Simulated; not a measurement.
# Br on the W(110) surface

Br atoms on one face of a W(110) slab of four planes, one for every four atoms of the outermost plane. The atoms were relaxed with PBE. Deeper planes are drawn paler.

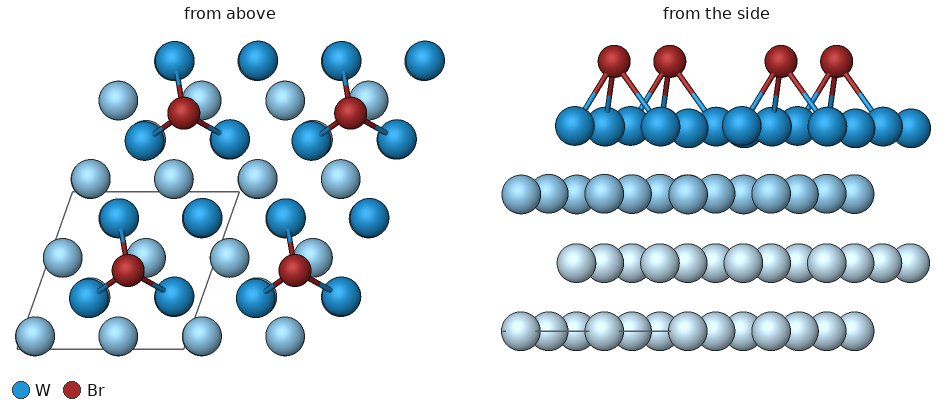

Each Br sits in a hollow between three atoms, 2.15 Å above the outermost plane of W, with Br–W distances of 2.64–2.76 Å. Whether another site would be lower in energy isn't told by this run.

The run (relaxation of atoms and DOS, PBE, W16Br, 17 atoms, k-mesh 6×6×1, cutoff 420 eV) took 70 s on 4 threads of AMD EPYC 9R45 (Zen 5), shared host.
